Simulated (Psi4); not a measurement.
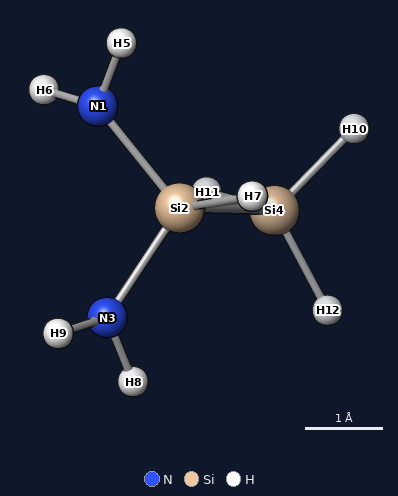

*The structure (ball-and-stick view, seen at a tilt; atoms are numbered from 1 in the order of the input).*

# Single-point calculation of Si2N2H8

- system: Si2N2H8, SMILES N[SiH](N)[SiH3]
- method: r2SCAN/def2-TZVP, RKS (Psi4 1.11)

The geometry comes from this level: PBE0-D4/def2-TZVP.

### Input file (h8n2si2.py)
```python
import psi4

psi4.set_memory(1600000000)
psi4.set_num_threads(1)
psi4.set_output_file('run.log', False)

geom = psi4.geometry("""
0 1
N     -1.122800     1.487600    -0.413400
Si     0.286800     0.547200    -0.137500
N      0.683700     0.675300     1.525600
Si     0.086800    -1.760100    -0.551800
H     -1.265300     1.929800    -1.306100
H     -1.994800     1.264100     0.038100
H      1.269200     1.121900    -1.108400
H      1.228300    -0.034600     1.986200
H      0.804500     1.579000     1.955400
H     -0.020900    -2.020700    -2.014900
H     -1.135100    -2.312400     0.100200
H      1.256600    -2.532300    -0.039300
symmetry c1
""")

psi4.set_options({
    'basis': 'def2-TZVP',
    'scf_type': 'df',
    'diis_max_vecs': 4,
})

E = psi4.energy("R2SCAN")
print(f'R2SCAN energy: {E:.10f} Eh')
for k, v in sorted(psi4.core.scalar_variables().items()):
    print(f'{k:45s} {v:18.10f}')
```

Launch command:
```bash
python h8n2si2.py
```

### Output
```
h
    h
    h

    -----------------------------------------------------------------------

    Memory:     1.5 GiB
    Threads:    1
                ecpint, einsums, f̶o̶r̶t̶e̶, gauxc, gcp, g̶d̶m̶a̶, geometric, g̶p̶u̶_̶d̶f̶c̶c̶,
                i̶n̶t̶e̶g̶r̶a̶t̶o̶r̶x̶x̶, i̶p̶i̶, libefp, m̶d̶i̶, m̶p̶2̶d̶, m̶r̶c̶c̶, ooo,
                o̶p̶e̶n̶f̶e̶r̶m̶i̶o̶n̶p̶s̶i̶4̶, pcmsolver, p̶s̶i̶4̶f̶o̶c̶k̶c̶i̶, p̶s̶i̶x̶a̶s̶,
                p̶y̶e̶i̶n̶s̶u̶m̶s̶, r̶e̶s̶p̶, s̶i̶m̶i̶n̶t̶, s̶n̶s̶m̶p̶2̶,
                v̶2̶r̶d̶m̶_̶c̶a̶s̶s̶c̶f̶

   => Loading Basis Set <=

    Name: DEF2-TZVP
    Role: ORBITAL
    Keyword: BASIS

         ---------------------------------------------------------
                                   SCF
                              RKS Reference
                        1 Threads,   1525 MiB Core
         ---------------------------------------------------------

  ==> Geometry <==

    Molecular point group: c1
    Full point group: C1

    Geometry (in Angstrom), charge = 0, multiplicity = 1:

       Center              X                  Y                   Z               Mass
    ------------   -----------------  -----------------  -----------------  -----------------
         N           -1.171125573941     1.538229205048    -0.368822701971    14.003074004430
         SI           0.238474426059     0.597829205048    -0.092922701971    27.976926534650
         N            0.635374426059     0.725929205048     1.570177298029    14.003074004430
         SI           0.038474426059    -1.709470794952    -0.507222701971    27.976926534650
         H           -1.313625573941     1.980429205048    -1.261522701971     1.007825032230
         H           -2.043125573941     1.314729205048     0.082677298029     1.007825032230
         H            1.220874426059     1.172529205048    -1.063822701971     1.007825032230
         H            1.179974426059     0.016029205048     2.030777298029     1.007825032230
         H            0.756174426059     1.629629205048     1.999977298029     1.007825032230
         H           -0.069225573941    -1.970070794952    -1.970322701971     1.007825032230
         H           -1.183425573941    -2.261770794952     0.144777298029     1.007825032230
         H            1.208274426059    -2.481670794952     0.005277298029     1.007825032230

  Running in c1 symmetry.

  Rotational constants: A =      0.19630  B =      0.09169  C =      0.07025 [cm^-1]
  Rotational constants: A =   5884.91464  B =   2748.83416  C =   2106.05598 [MHz]
  Nuclear repulsion =  225.986670808339227

  Charge       = 0
  Multiplicity = 1
  Electrons    = 50
  Nalpha       = 25
  Nbeta        = 25

  ==> Algorithm <==

  SCF Algorithm Type is DF.
  DIIS enabled.
  MOM disabled.
  Fractional occupation disabled.
  Guess Type is SAD.
  Energy threshold   = 1.00e-06
  Density threshold  = 1.00e-06
  Integral threshold = 1.00e-12

  ==> Primary Basis <==

  Basis Set: DEF2-TZVP
    Blend: DEF2-TZVP
    Number of shells: 80
    Number of basis functions: 184
    Number of Cartesian functions: 204
    Spherical Harmonics?: true
    Max angular momentum: 3

  ==> DFT Potential <==

   => LibXC <=

    Version 7.1.2

   => Composite Functional: R2SCAN <=

    r2SCAN Meta-GGA XC Functional  (0.1021/acs.jpclett.0c02405)

    Deriv               =              1
    GGA                 =           TRUE
    Meta                =           TRUE

    Exchange Hybrid     =          FALSE
    MP2 Hybrid          =          FALSE

   => Exchange Functionals <=

    1.0000   XC_MGGA_X_R2SCAN

   => Correlation Functionals <=

    1.0000   XC_MGGA_C_R2SCAN

   => LibXC Density Thresholds  <==

    XC_MGGA_C_R2SCAN:  1.00E-15
    XC_MGGA_X_R2SCAN:  1.00E-11

   => Molecular Quadrature <=

    Radial Scheme          =       TREUTLER
    Pruning Scheme         =           NONE
    Nuclear Scheme         =       TREUTLER

    Blocking Scheme        =         OCTREE
    BS radius alpha        =              1
    Pruning alpha          =              1
    Radial Points          =             75
    Spherical Points       =            302
    Total Points           =         258437
    Total Blocks           =           1963
    Max Points             =            255
    Max Functions          =            180
    Weights Tolerance      =       1.00E-15

   => Loading Basis Set <=

    Name: (DEF2-TZVP AUX)
    Role: JKFIT
    Keyword: DF_BASIS_SCF

  ==> Integral Setup <==

  DFHelper Memory: AOs need 0.143 GiB; user supplied 0.143 GiB.
  SCF_SUBTYPE=INCORE selected. In-core MEM_DF algorithm will be used.
  Using in-core AOs.

  ==> MemDFJK: Density-Fitted J/K Matrices <==

    J tasked:                   Yes
    K tasked:                    No
    wK tasked:                   No
    Memory [MiB]:               146
    Algorithm:                 Core
    Schwarz Cutoff:           1E-12
    Mask sparsity (%):       4.3006
    Fitting Condition:        1E-10

   => Auxiliary Basis Set <=

  Basis Set: (DEF2-TZVP AUX)
    Blend: DEF2-UNIVERSAL-JKFIT
    Number of shells: 174
    Number of basis functions: 554
    Number of Cartesian functions: 656
    Spherical Harmonics?: true
    Max angular momentum: 4

  Cached 33.4% of DFT collocation blocks in 0.805 [GiB].

  Minimum eigenvalue in the overlap matrix is 1.0428147555E-03.
  Reciprocal condition number of the overlap matrix is 1.5811037488E-04.
    Using symmetric orthogonalization.

  ==> Pre-Iterations <==

  SCF Guess: Superposition of Atomic Densities via on-the-fly atomic UHF (no occupation information).

   -------------------------
    Irrep   Nso     Nmo
   -------------------------
     A        184     184
   -------------------------
    Total     184     184
   -------------------------

  ==> Iterations <==

                           Total Energy        Delta E     RMS |[F,P]|

   @DF-RKS iter SAD:  -692.64416113988352   -6.92644e+02   0.00000e+00
   @DF-RKS iter   1:  -692.67979507499808   -3.56339e-02   6.80806e-03 ADIIS/DIIS
   @DF-RKS iter   2:  -691.21697218837926    1.46282e+00   1.05578e-02 ADIIS/DIIS
   @DF-RKS iter   3:  -693.25909653747328   -2.04212e+00   1.42468e-03 ADIIS/DIIS
   @DF-RKS iter   4:  -693.29815104625618   -3.90545e-02   5.29315e-04 ADIIS/DIIS
   @DF-RKS iter   5:  -693.30290353448288   -4.75249e-03   1.82713e-04 ADIIS/DIIS
   @DF-RKS iter   6:  -693.30335015426101   -4.46620e-04   8.81324e-05 DIIS
   @DF-RKS iter   7:  -693.30346203298552   -1.11879e-04   1.18405e-05 DIIS
   @DF-RKS iter   8:  -693.30346354974847   -1.51676e-06   9.07170e-06 DIIS
   @DF-RKS iter   9:  -693.30346499189545   -1.44215e-06   1.89060e-06 DIIS
   @DF-RKS iter  10:  -693.30346503224848   -4.03530e-08   9.21496e-07 DIIS
  Energy and wave function converged.

  ==> Post-Iterations <==

   Electrons on quadrature grid:
      Ntotal   =   49.9999804824 ; deviation = -1.952e-05

    Orbital Energies [Eh]
    ---------------------

    Doubly Occupied:

       1A    -65.821032     2A    -65.795808     3A    -14.137229
       4A    -14.136816     5A     -5.196384     6A     -5.177875
       7A     -3.537828     8A     -3.537606     9A     -3.537071
      10A     -3.518830    11A     -3.518771    12A     -3.518011
      13A     -0.821878    14A     -0.802172    15A     -0.516670
      16A     -0.474680    17A     -0.461165    18A     -0.453888
      19A     -0.381470    20A     -0.343039    21A     -0.314749
      22A     -0.310271    23A     -0.281107    24A     -0.236419
      25A     -0.216669

    Virtual:

      26A     -0.007772    27A     -0.000731    28A      0.035941
      29A      0.045947    30A      0.061431    31A      0.065361
      32A      0.079391    33A      0.095370    34A      0.104061
      35A      0.111752    36A      0.134469    37A      0.170425
      38A      0.180634    39A      0.187598    40A      0.201310
      41A      0.216513    42A      0.247234    43A      0.261418
      44A      0.265247    45A      0.299363    46A      0.314917
      47A      0.320593    48A      0.343107    49A      0.349172
      50A      0.355300    51A      0.376846    52A      0.395736
      53A      0.413461    54A      0.434019    55A      0.451865
      56A      0.471096    57A      0.483957    58A      0.492205
      59A      0.503760    60A      0.509344    61A      0.516734
      62A      0.533796    63A      0.551982    64A      0.572629
      65A      0.597701    66A      0.605246    67A      0.648033
      68A      0.672244    69A      0.707475    70A      0.715856
      71A      0.876655    72A      0.892070    73A      0.905020
      74A      0.914190    75A      0.956530    76A      0.965872
      77A      0.994828    78A      1.016533    79A      1.017398
      80A      1.037259    81A      1.074242    82A      1.080507
      83A      1.097870    84A      1.108848    85A      1.125147
      86A      1.129985    87A      1.168307    88A      1.193268
      89A      1.209257    90A      1.229990    91A      1.250992
      92A      1.267862    93A      1.310897    94A      1.355280
      95A      1.370413    96A      1.396354    97A      1.403552
      98A      1.415593    99A      1.495889   100A      1.525930
     101A      1.542382   102A      1.564253   103A      1.576320
     104A      1.602368   105A      1.626679   106A      1.666135
     107A      1.674347   108A      1.705239   109A      1.750247
     110A      1.765355   111A      1.788062   112A      1.878119
     113A      1.918078   114A      1.923035   115A      1.931464
     116A      1.962327   117A      1.966961   118A      1.984632
     119A      1.993185   120A      2.022201   121A      2.031284
     122A      2.043507   123A      2.054395   124A      2.093213
     125A      2.146736   126A      2.154719   127A      2.279057
     128A      2.324715   129A      2.329759   130A      2.387717
     131A      2.404260   132A      2.415779   133A      2.464085
     134A      2.473913   135A      2.488280   136A      2.536017
     137A      2.601002   138A      2.635734   139A      2.673295
     140A      2.707296   141A      2.756540   142A      2.785462
     143A      2.900378   144A      2.911536   145A      2.973688
     146A      3.005717   147A      3.192202   148A      3.323831
     149A      3.347670   150A      3.404910   151A      4.143427
     152A      4.182566   153A      4.220198   154A      4.246741
     155A      4.361541   156A      4.394263   157A      4.410083
     158A      4.450733   159A      4.514529   160A      4.587540
     161A      4.758329   162A      4.772696   163A      4.795286
     164A      4.895256   165A      4.917364   166A      4.970464
     167A      5.105844   168A      5.127647   169A      5.133418
     170A      5.144316   171A      5.438316   172A      5.471848
     173A      5.849767   174A      5.854887   175A      6.202561
     176A      6.210845   177A      6.292069   178A      6.396078
     179A      6.553439   180A      6.792315   181A     10.611373
     182A     11.517577   183A     31.742409   184A     31.792514

    Final Occupation by Irrep:
              A
    DOCC [    25 ]
    NA   [    25 ]
    NB   [    25 ]

  @DF-RKS Final Energy:  -693.30346503224848

   => Energetics <=

    Nuclear Repulsion Energy =            225.9866708083392268
    One-Electron Energy =               -1406.9010479724324796
    Two-Electron Energy =                 546.2572678833771533
    DFT Exchange-Correlation Energy =     -58.6463557515323117
    Empirical Dispersion Energy =           0.0000000000000000
    VV10 Nonlocal Energy =                  0.0000000000000000
    Total Energy =                       -693.3034650322484822

Computation Completed

Properties will be evaluated at   0.000000,   0.000000,   0.000000 [a0]

Properties computed using the SCF density matrix

 Multipole Moments:

 ------------------------------------------------------------------------------------
     Multipole            Electronic (a.u.)      Nuclear  (a.u.)        Total (a.u.)
 ------------------------------------------------------------------------------------

 L = 1.  Multiply by 2.5417464519 to convert [e a0] to [Debye]
 Dipole X            :          0.0808535           -0.2212467           -0.1403932
 Dipole Y            :          1.0151302           -0.5934491            0.4216811
 Dipole Z            :          0.2833770           -0.0467426            0.2366344
 Magnitude           :                                                    0.5035087

 ------------------------------------------------------------------------------------

	total time  =         78 seconds =       1.30 minutes
```

### Standard output
```
R2SCAN energy: -693.3034650322 Eh
CURRENT ENERGY                                   -693.3034650322
CURRENT REFERENCE ENERGY                         -693.3034650322
DD SOLVATION ENERGY                                 0.0000000000
DFT FUNCTIONAL TOTAL ENERGY                      -693.3034650322
DFT TOTAL ENERGY                                 -693.3034650322
DFT VV10 ENERGY                                     0.0000000000
DFT XC ENERGY                                     -58.6463557515
GRID ELECTRONS ALPHA                               24.9999902412
GRID ELECTRONS BETA                                24.9999902412
GRID ELECTRONS TOTAL                               49.9999804824
NUCLEAR REPULSION ENERGY                          225.9866708083
ONE-ELECTRON ENERGY                             -1406.9010479724
PCM POLARIZATION ENERGY                             0.0000000000
PE ENERGY                                           0.0000000000
SCF ITERATION ENERGY                             -693.3034650322
SCF ITERATIONS                                     10.0000000000
SCF TOTAL ENERGY                                 -693.3034650322
TWO-ELECTRON ENERGY                               546.2572678834
XC GRID RADIAL POINTS                              75.0000000000
XC GRID SPHERICAL POINTS                          302.0000000000
XC GRID TOTAL POINTS                           258437.0000000000
```

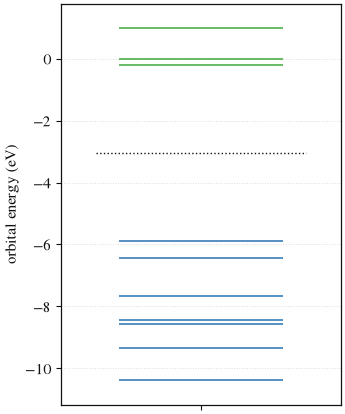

*Orbital energies near the frontier; the dotted line parts filled from empty levels, and levels within 0.02 eV of each other stand side by side.*

Highest filled −5.90 eV, lowest empty −0.21 eV, 5.69 eV apart.

### Key numbers

```csv
quantity,value
outcome,converged
total energy,−693.303465 hartree
basis functions,184
HOMO,−5.90 eV
LUMO,−0.21 eV
dipole moment,1.28 D
hardware,"1 thread of Intel Xeon @ 2.90GHz (Ice Lake), 16 GiB of memory available, shared host"
wall time,80 s
peak memory,1.2 GiB
```
